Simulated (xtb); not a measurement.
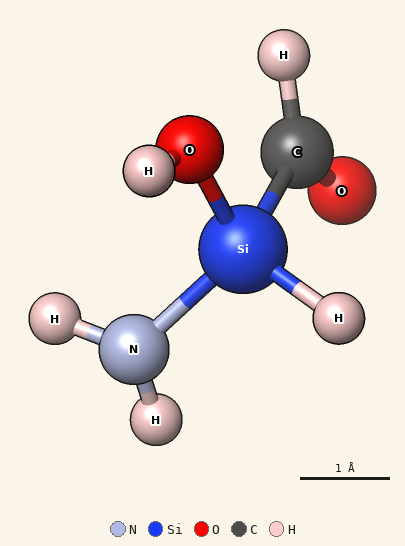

The structure as given in the input (ball-and-stick view, seen at a tilt).

## CH$_{5}$NO$_{2}$Si: molecular dynamics (part 1 of 2)

The run: molecular dynamics of CH$_{5}$NO$_{2}$Si, multiplicity 3, SMILES N[SiH](O)C=O. Method and program: GFN2-xTB, GBSA solvent thf (xtb 6.7.1).

The geometry comes from this level: GFN2-xTB.

### What the program printed
```
* xtb version 6.7.1
   ID    Z sym.   atoms
    1    7 n      1
    2   14 si     2
    3    8 o      3, 5
    4    6 c      4
    5    1 h      6-10

           -------------------------------------------------
          |                Calculation Setup                |
           -------------------------------------------------

          program call               : xtb mol.coord --gbsa thf --md --input detailed.inp
          coordinate file            : mol.coord
          omp threads                :                     1

           -------------------------------------------------
          |                 G F N 2 - x T B                 |
           -------------------------------------------------

      * Hamiltonian:
        H0-scaling (s, p, d)           1.850000    2.230000    2.230000
        zeta-weighting                 0.500000
      * Dispersion:
        s8                             2.700000
        a1                             0.520000
        a2                             5.000000
        s9                             5.000000
      * Repulsion:
        kExp                           1.500000    1.000000
        rExp                           1.000000
      * Coulomb:
        alpha                          2.000000
        third order                    shell-resolved
        anisotropic                    true
        a3                             3.000000
        a5                             4.000000
        cn-shift                       1.200000
        cn-exp                         4.000000
        max-rad                        5.000000

      * Solvation model:               GBSA
        Solvent                        thf
        Parameter file                 internal GFN2-xTB/GBSA
        Dielectric constant                7.6000E+00
        Reference state                gsolv [1 M gas/solution]
        Free energy shift                  3.3994E-03 Eh       2.1331E+00 kcal/mol
        Temperature                        5.0000E+02 K
        Density                            8.8300E-01 kg/L
        Solvent mass                       7.2106E+01 g/mol
        Interaction kernel             Still
        Born radius scaling (c1)           1.5128E+00
        Born radii integrator          GBOBC
        Born offset                        6.0704E-04 a0       1.1471E-03 AA
        H-bond correction              true
        Ion screening                  false
        Surface tension                    1.0000E-05 Eh       1.5569E+01 dyn/cm
        Grid points                               230 per atom

          ...................................................
          :                      SETUP                      :
          :.................................................:
          :  # basis functions                  31          :
          :  # atomic orbitals                  30          :
          :  # shells                           16          :
          :  # electrons                        30          :
          :  max. iterations                   250          :
          :  Hamiltonian                  GFN2-xTB          :
          :  restarted?                      false          :
          :  GBSA solvation                   true          :
          :  PC potential                    false          :
          :  electronic temp.          300.0000000     K    :
          :  accuracy                    1.0000000          :
          :  -> integral cutoff          0.2500000E+02      :
          :  -> integral neglect         0.1000000E-07      :
          :  -> SCF convergence          0.1000000E-05 Eh   :
          :  -> wf. convergence          0.1000000E-03 e    :
          :  Broyden damping             0.4000000          :
          :  net charge                          0          :
          :  unpaired electrons                  2          :
          ...................................................

 iter      E             dE          RMSdq      gap      omega  full diag
   1    -17.4436298 -0.174436E+02  0.658E+00    3.98       0.0  T
   2    -17.5385006 -0.948708E-01  0.431E+00    2.33       1.0  T
   3    -17.5668921 -0.283914E-01  0.235E+00    3.19       1.0  T
   4    -17.5589071  0.798501E-02  0.137E+00    3.03       1.0  T
   5    -17.5685846 -0.967752E-02  0.577E-01    3.24       1.0  T
   6    -17.5696647 -0.108011E-02  0.224E-01    3.03       1.0  T
   7    -17.5697618 -0.970934E-04  0.798E-02    3.09       1.0  T
   8    -17.5697933 -0.314915E-04  0.500E-02    3.09       1.0  T
   9    -17.5697923  0.996737E-06  0.240E-02    3.09       1.3  T
  10    -17.5697944 -0.212457E-05  0.102E-02    3.09       3.1  T
  11    -17.5697947 -0.261521E-06  0.392E-03    3.08       8.1  T
  12    -17.5697947 -0.105956E-07  0.179E-03    3.08      17.7  T
  13    -17.5697947 -0.152585E-07  0.439E-04    3.08      72.1  T
  14    -17.5697947 -0.423480E-09  0.146E-04    3.08     216.2  T

   *** convergence criteria satisfied after 14 iterations ***

         #    Occupation            Energy/Eh            Energy/eV
      -------------------------------------------------------------
         1        2.0000           -0.7619890             -20.7348
       ...           ...                  ...                  ...
        10        2.0000           -0.4808182             -13.0837
        11        2.0000           -0.4768870             -12.9768
        12        2.0000           -0.4650802             -12.6555
        13        2.0000           -0.4368808             -11.8881
        14        2.0000           -0.4093789             -11.1398
        15        1.0000           -0.3542719              -9.6402
        16        1.0000           -0.2522365              -6.8637 (HOMO)
        17                         -0.1388892              -3.7794 (LUMO)
        18                         -0.1234488              -3.3592
        19                         -0.0837570              -2.2791
        20                          0.0254152               0.6916
        21                          0.0401189               1.0917
       ...                                ...                  ...
        30                          0.7833869              21.3170
      -------------------------------------------------------------
                  HL-Gap            0.1133473 Eh            3.0843 eV
             Fermi-level           -0.2886941 Eh           -7.8558 eV

 transition dipole moment (au) for excitation:          15          16
     X       Y       Z
   0.1129  -0.2003  -0.2224  total (au/Debye):    0.320   0.813
 dE (eV)             :    2.777
 oscillator strength :  0.98444E-02

 SCC (total)                   0 d,  0 h,  0 min,  0.004 sec
 SCC setup                      ...        0 min,  0.000 sec (  4.183%)
 Dispersion                     ...        0 min,  0.000 sec (  0.956%)
 classical contributions        ...        0 min,  0.000 sec (  0.322%)
 integral evaluation            ...        0 min,  0.000 sec ( 11.078%)
 iterations                     ...        0 min,  0.002 sec ( 47.153%)
 molecular gradient             ...        0 min,  0.001 sec ( 19.897%)
 printout                       ...        0 min,  0.001 sec ( 16.239%)

         :::::::::::::::::::::::::::::::::::::::::::::::::::::
         ::                     SUMMARY                     ::
         :::::::::::::::::::::::::::::::::::::::::::::::::::::
         :: total energy             -17.413005847395 Eh    ::
         :: total w/o Gsasa/hb       -17.400944934767 Eh    ::
         :: gradient norm              0.120923176115 Eh/a0 ::
         :: HOMO-LUMO gap              3.084337389241 eV    ::
         ::.................................................::
         :: SCC energy               -17.569787196197 Eh    ::
         :: -> isotropic ES            0.083514476971 Eh    ::
         :: -> anisotropic ES         -0.000581712809 Eh    ::
         :: -> anisotropic XC          0.000630434305 Eh    ::
         :: -> dispersion             -0.005239771841 Eh    ::
         :: -> Gsolv                  -0.021641570691 Eh    ::
         ::    -> Gelec               -0.009580658062 Eh    ::
         ::    -> Gsasa               -0.005399159000 Eh    ::
         ::    -> Ghb                 -0.010061118686 Eh    ::
         ::    -> Gshift               0.003399365057 Eh    ::
         :: repulsion energy           0.156781348802 Eh    ::
         :: add. restraining           0.000000000000 Eh    ::
         :: total charge               0.000000000000 e     ::
         :::::::::::::::::::::::::::::::::::::::::::::::::::::

           -------------------------------------------------
          |                Property Printout                |
           -------------------------------------------------

    * Orbital Energies and Occupations

         #    Occupation            Energy/Eh            Energy/eV
      -------------------------------------------------------------
         1        2.0000           -0.7619890             -20.7348
       ...           ...                  ...                  ...
         4        2.0000           -0.5865649             -15.9612
         5        2.0000           -0.5732122             -15.5979
         6        2.0000           -0.5447483             -14.8234
         7        2.0000           -0.5211066             -14.1800
         8        2.0000           -0.5128508             -13.9554
         9        2.0000           -0.5053584             -13.7515
        10        2.0000           -0.4808182             -13.0837
        11        2.0000           -0.4768870             -12.9768
        12        2.0000           -0.4650802             -12.6555
        13        2.0000           -0.4368808             -11.8881
        14        2.0000           -0.4093789             -11.1398
        15        1.0000           -0.3542719              -9.6402
        16        1.0000           -0.2522365              -6.8637 (HOMO)
        17                         -0.1388892              -3.7794 (LUMO)
        18                         -0.1234488              -3.3592
        19                         -0.0837570              -2.2791
        20                          0.0254152               0.6916
        21                          0.0401189               1.0917
        22                          0.0610829               1.6622
        23                          0.1614658               4.3937
        24                          0.2116489               5.7593
        25                          0.2357611               6.4154
        26                          0.3846898              10.4679
        27                          0.5371357              14.6162
       ...                                ...                  ...
        30                          0.7833869              21.3170
      -------------------------------------------------------------
                  HL-Gap            0.1133473 Eh            3.0843 eV
             Fermi-level           -0.2886941 Eh           -7.8558 eV

     #   Z          covCN         q      C6AA      α(0)
     1   7 n        2.541    -0.419    30.933     8.260
     2  14 si       3.389     0.512   107.561    20.473
     3   8 o        1.576    -0.513    23.233     6.504
     4   6 c        2.648     0.025    27.429     8.568
     5   8 o        0.859    -0.411    21.896     6.274
     6   1 h        0.861     0.195     1.132     1.667
     7   1 h        0.861     0.214     1.039     1.597
     8   1 h        0.920    -0.054     4.182     3.198
     9   1 h        0.810     0.385     0.512     1.123
    10   1 h        0.921     0.066     2.131     2.283
```

Cost: the xtb run behind this (10 atoms in its input) needed 0.97 s of wall time on one thread of AMD EPYC 9R45 (Zen 5). The command was `xtb mol.coord --gbsa thf --md --input detailed.inp > run.log`. The host was shared with other jobs.
